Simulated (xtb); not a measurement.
**One shape, several levels: singlet [C2H9OSi2]+**

Wanted: a comparison of 3 runs (GFN2-xTB, GFN0-xTB, GFN1-xTB) of singlet [C2H9OSi2]+. 

The calculation is run with xtb 6.7.1.

1 further run of the same task is left out (set aside as unsound or not needed).

### Step 1. The molecule

[C2H9OSi2]+ has 14 atoms, charge +1, and is taken as a singlet. As SMILES of the parent species, `[CH2]O[SiH2]C[SiH3]`. Geometry: relaxed at GFN2-xTB. This is one conformer, not always the lowest. That shape belongs to the parent species and isn't relaxed for this state.

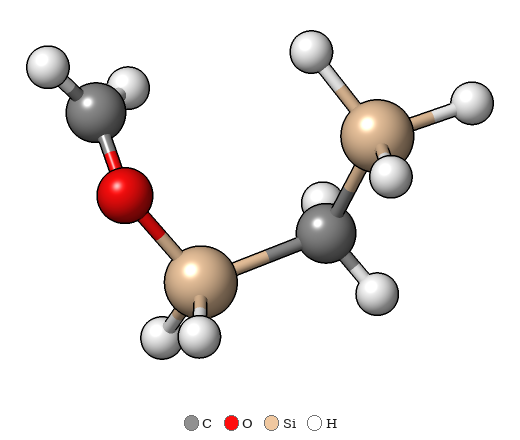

Viewed from a chosen angle; carbon grey, oxygen red, silicon light orange, hydrogen white.

### Step 2. Energy and gradient at GFN2-xTB (run 1)

Input file .CHRG:

```
1
```

Input file .UHF:

```
0
```

Input file input.xyz:

```xyz
14

C     -0.96265000     0.73550000     2.05555000
O      0.19533000     0.14132000     1.77142000
Si     0.64786000    -1.08054000     0.78881000
C      0.02388000    -0.84315000    -0.99327000
Si     0.25482000     0.90339000    -1.70729000
H     -1.86140000     0.46288000     1.53759000
H     -0.91711000     1.58714000     2.70550000
H      2.09006000    -0.95396000     0.93696000
H      0.11900000    -2.35542000     1.29615000
H      0.52891000    -1.56097000    -1.63896000
H     -1.03651000    -1.09836000    -1.03943000
H      1.67955000     1.23406000    -1.77138000
H     -0.31104000     0.94217000    -3.06127000
H     -0.45069000     1.88594000    -0.88037000
```

Run with:

```bash
$ xtb --grad --gfn 2 -- input.xyz > input.out
```

Standard output:

```text
* xtb version 6.7.1
[...]
          :  # basis functions                  41          :
[...]
          :  # electrons                        30          :
[...]
          :  Hamiltonian                  GFN2-xTB          :
[...]
          :  net charge                          1          :
          :  unpaired electrons                  0          :
[...]
   *** convergence criteria satisfied after 21 iterations ***
[...]
         ::                     SUMMARY                     ::
         :::::::::::::::::::::::::::::::::::::::::::::::::::::
         :: total energy             -15.921885305549 Eh    ::
         :: gradient norm              0.139773109326 Eh/a0 ::
         :: HOMO-LUMO gap              0.442635960843 eV    ::
         ::.................................................::
         :: SCC energy               -16.089505929828 Eh    ::
         :: -> isotropic ES            0.119449986869 Eh    ::
         :: -> anisotropic ES         -0.004226570478 Eh    ::
         :: -> anisotropic XC          0.005758146247 Eh    ::
         :: -> dispersion             -0.008096997154 Eh    ::
         :: repulsion energy           0.167620624279 Eh    ::
         :: add. restraining           0.000000000000 Eh    ::
         :: total charge               1.000000000001 e     ::
         :::::::::::::::::::::::::::::::::::::::::::::::::::::
[...]
        15        1.9996           -0.5652919             -15.3824 (HOMO)
        16        0.0004           -0.5490253             -14.9397 (LUMO)
[...]
     #   Z          covCN         q      C6AA      α(0)
     1   6 C        2.759     0.116    25.419     8.256
     2   8 O        1.624    -0.173    16.941     5.556
     3  14 Si       3.579     0.541    97.429    18.978
     4   6 C        3.598    -0.251    26.308     7.422
     5  14 Si       3.673     0.471    98.050    18.974
     6   1 H        0.926     0.142     1.445     1.880
     7   1 H        0.926     0.169     1.272     1.764
     8   1 H        0.920    -0.014     3.312     2.846
     9   1 H        0.916     0.016     2.804     2.619
    10   1 H        0.925     0.075     2.027     2.227
    11   1 H        0.924     0.073     2.051     2.239
    12   1 H        0.918    -0.059     4.319     3.250
    13   1 H        0.917    -0.025     3.533     2.940
    14   1 H        0.918    -0.082     4.963     3.484
[...]
          | TOTAL ENERGY              -15.921885305549 Eh   |
          | GRADIENT NORM               0.139773109326 Eh/α |
          | HOMO-LUMO GAP               0.442635960843 eV   |
           -------------------------------------------------
[...]
```

Standard error:

```text
normal termination of xtb
```

Wall time 0.05 s (1 thread of Intel Xeon Platinum 8259CL at 2.50GHz (Skylake/Cascade Lake), shared host).

### Step 3. Energy and gradient at GFN0-xTB (run 2)

Input file mol.coord:

```
$coord
     -1.819144853871      1.389893564662      3.884426535475  c
      0.369120203923      0.267056095932      3.347498651685  o
      1.224277967100     -2.041924666703      1.490634864366  si
      0.045126659856     -1.593322581978     -1.877008267807  c
      0.481540011077      1.707159683726     -3.226310515312  si
     -3.517536208378      0.874716428567      2.905623991963  h
     -1.733086726156      2.999259921439      5.112654030175  h
      3.949640984035     -1.802723133848      1.770597789729  h
      0.224877408830     -4.451098708466      2.449368516434  h
      0.999495044576     -2.949805788757     -3.097185529217  h
     -1.958720025436     -2.075599586244     -1.964238025720  h
      3.173889512615      2.332035421356     -3.347423062640  h
     -0.587780413804      1.780443262839     -5.784961893533  h
     -0.851680667108      3.563910087477     -1.663658188337  h
$end
```

Run with:

```bash
$ xtb mol.coord --chrg 1 --gfn 0 --grad -P 1 > xtb.out 2> xtb.err
```

Standard output:

```text
* xtb version 6.7.1
[...]
          :  # basis functions                  50          :
[...]
          :  # electrons                        30          :
[...]
 Zeroth order Hamiltonian       ...        0 min,  0.001 sec ( 10.351%)
[...]
         ::                     SUMMARY                     ::
         :::::::::::::::::::::::::::::::::::::::::::::::::::::
         :: total energy             -14.456558227281 Eh    ::
         :: gradient norm              0.144176165676 Eh/a0 ::
         :: HOMO-LUMO gap              2.886070478316 eV    ::
         ::.................................................::
         :: H0 energy                -15.853757864501 Eh    ::
         :: repulsion energy           0.183558327061 Eh    ::
         :: electrostat energy         1.229103707078 Eh    ::
         :: -> Gsolv                   0.000000000000 Eh    ::
         ::    -> Gsasa                0.000000000000 Eh    ::
         ::    -> Gshift               0.000000000000 Eh    ::
         :: dispersion energy         -0.003511614937 Eh    ::
         :: short-range corr.         -0.011950781982 Eh    ::
         :: add. restraining           0.000000000000 Eh    ::
         :: total charge               1.000000000000 e     ::
         :::::::::::::::::::::::::::::::::::::::::::::::::::::
[...]
        15        2.0000           -0.4287829             -11.6678 (HOMO)
        16                         -0.3227217              -8.7817 (LUMO)
[...]
     #   Z          covCN         q      C6AA      α(0)
     1   6 c        2.759    -0.004    29.660     8.890
     2   8 o        1.624    -0.408    20.862     6.177
     3  14 si       3.579     0.635   133.859    21.469
     4   6 c        3.598    -0.660    42.588     9.537
     5  14 si       3.673     0.534   136.356    21.595
     6   1 h        0.926     0.153     1.373     1.832
     7   1 h        0.926     0.208     1.060     1.610
     8   1 h        0.920     0.020     2.729     2.584
     9   1 h        0.916     0.015     2.817     2.625
    10   1 h        0.925     0.250     0.877     1.465
    11   1 h        0.924     0.245     0.897     1.481
    12   1 h        0.918     0.005     2.970     2.695
    13   1 h        0.917     0.012     2.867     2.648
    14   1 h        0.918    -0.005     3.141     2.772
[...]
          | TOTAL ENERGY              -14.456558227281 Eh   |
          | GRADIENT NORM               0.144176165676 Eh/α |
          | HOMO-LUMO GAP               2.886070478316 eV   |
           -------------------------------------------------
[...]
```

Standard error:

```text
normal termination of xtb
```

Wall time 0.042 s (1 thread of Intel Xeon Platinum 8259CL at 2.50GHz (Skylake/Cascade Lake), shared host).

### Step 4. Energy and gradient at GFN1-xTB (run 3)

Input file input.inp:

```
$chrg 1
$spin 0
$end
```

Input file start.xyz:

```xyz
14

C     -0.96265000     0.73550000     2.05555000
O      0.19533000     0.14132000     1.77142000
Si     0.64786000    -1.08054000     0.78881000
C      0.02388000    -0.84315000    -0.99327000
Si     0.25482000     0.90339000    -1.70729000
H     -1.86140000     0.46288000     1.53759000
H     -0.91711000     1.58714000     2.70550000
H      2.09006000    -0.95396000     0.93696000
H      0.11900000    -2.35542000     1.29615000
H      0.52891000    -1.56097000    -1.63896000
H     -1.03651000    -1.09836000    -1.03943000
H      1.67955000     1.23406000    -1.77138000
H     -0.31104000     0.94217000    -3.06127000
H     -0.45069000     1.88594000    -0.88037000
```

Run with:

```bash
$ xtb start.xyz --gfn1 --json --input input.inp --grad | tee start.out
```

Standard output:

```text
* xtb version 6.7.1
[...]
[WARNING] Please study the warnings concerning your input carefully
-1- prog_main_parseArguments: The use of '--gfn1' is discouraged, please use '--gfn 1' next time
########################################################################
[...]
          :  # basis functions                  50          :
[...]
          :  # electrons                        30          :
[...]
          :  Hamiltonian                  GFN1-xTB          :
[...]
          :  net charge                          1          :
          :  unpaired electrons                  0          :
[...]
   *** convergence criteria satisfied after 21 iterations ***
[...]
         ::                     SUMMARY                     ::
         :::::::::::::::::::::::::::::::::::::::::::::::::::::
         :: total energy             -17.021142850905 Eh    ::
         :: gradient norm              0.127179360289 Eh/a0 ::
         :: HOMO-LUMO gap              0.253501352875 eV    ::
         ::.................................................::
         :: SCC energy               -17.184288193119 Eh    ::
         :: -> electrostatic           0.119667340792 Eh    ::
         :: repulsion energy           0.168558141188 Eh    ::
         :: dispersion energy         -0.005412798974 Eh    ::
         :: halogen bond corr.         0.000000000000 Eh    ::
         :: add. restraining           0.000000000000 Eh    ::
         :: total charge               1.000000000000 e     ::
         :::::::::::::::::::::::::::::::::::::::::::::::::::::
[...]
        15        1.9853           -0.5950517             -16.1922 (HOMO)
        16        0.0147           -0.5857357             -15.9387 (LUMO)
[...]
          | TOTAL ENERGY              -17.021142850905 Eh   |
          | GRADIENT NORM               0.127179360289 Eh/α |
          | HOMO-LUMO GAP               0.253501352875 eV   |
           -------------------------------------------------
[...]
```

Standard error:

```text
normal termination of xtb
```

Run time: 0.058 s. Hardware: 1 thread of Intel Xeon Platinum 8259CL at 2.50GHz (Skylake/Cascade Lake), shared host.

### Step 5. All runs side by side

```tsv
run	level	energy (Eh)	HOMO energy (eV)	LUMO energy (eV)	HOMO–LUMO gap (eV)	wall time
1	GFN2-xTB	-15.921885	-15.38	-14.94	0.44	0.05 s
2	GFN0-xTB	-14.456558	-11.67	-8.78	2.89	0.042 s
3	GFN1-xTB	-17.021143	-16.19	-15.94	0.25	0.058 s
```

### Step 6. Results

| quantity | value |
| --- | --- |
| run 3: total energy | -17.02114 Eh |
| run 3: HOMO energy | -16.19 eV |
| run 3: LUMO energy | -15.94 eV |
| run 3: HOMO–LUMO gap | 0.25 eV |
| run 3: dispersion energy | -14.21 kJ/mol |
| run 3: largest force on an atom | 4.791 eV/Å |

In words: The HOMO–LUMO gap runs from 0.25 eV (GFN1-xTB) to 2.89 eV (GFN0-xTB). Force-field and semi-empirical energies have zeros of their own, so their totals don't compare. All runs together took 0.15 s, the longest 0.058 s.
